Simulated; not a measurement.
# Hf/Li₂O/Hf, plane by plane

A film of Li₂O between Hf on both sides, with empty space beyond the electrodes. The atoms were relaxed with PBE.

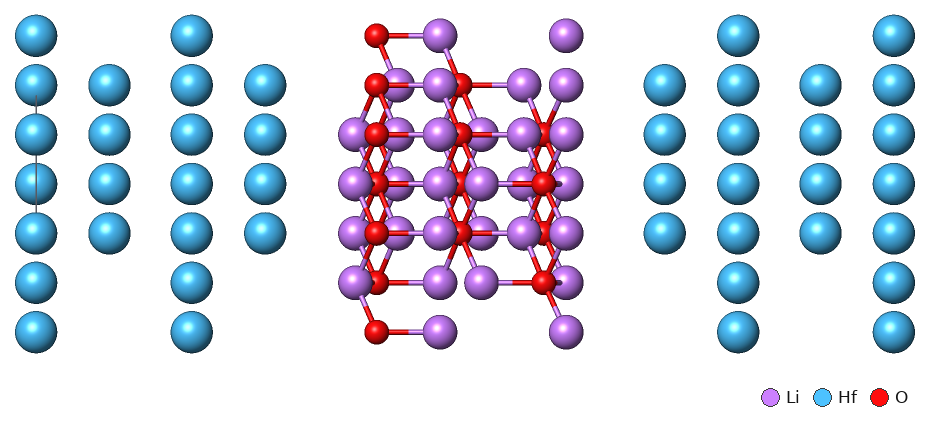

Li₂O has the fluorite structure here. Left to right the picture shows four planes of Hf, nine planes that each hold Li or O, and four planes of Hf. From its first to its last plane the Li₂O film measures 6.83 Å. Next to it the electrodes' nearest planes stand 2.92 Å away on the left and 3.19 Å on the right. To share one net in the plane, the materials are stretched (+) or compressed (−) along the interface: Li₂O by −2.3 %.

| plane | atoms | distance to the next (Å) |
| --- | --- | --- |
| 1 | 1 Hf | 2.37 |
| 2 | 1 Hf | 2.67 |
| 3 | 1 Hf | 2.38 |
| 4 | 1 Hf | 2.92 |
| 5 | 1 Li | 0.69 |
| 6 | 1 O | 0.67 |
| 7 | 1 Li | 1.38 |
| 8 | 1 Li | 0.65 |
| 9 | 1 O | 0.69 |
| 10 | 1 Li | 1.37 |
| 11 | 1 Li | 0.64 |
| 12 | 1 O | 0.73 |
| 13 | 1 Li | 3.19 |
| 14 | 1 Hf | 2.38 |
| 15 | 1 Hf | 2.67 |
| 16 | 1 Hf | 2.37 |
| 17 | 1 Hf |  |

Cost of the run (relaxation of atoms, PBE, Li6Hf8O3, 17 atoms, k-mesh 8×8×1, cutoff 420 eV): 2.4 min of wall time on 4 threads of Arm Neoverse V1, shared host.
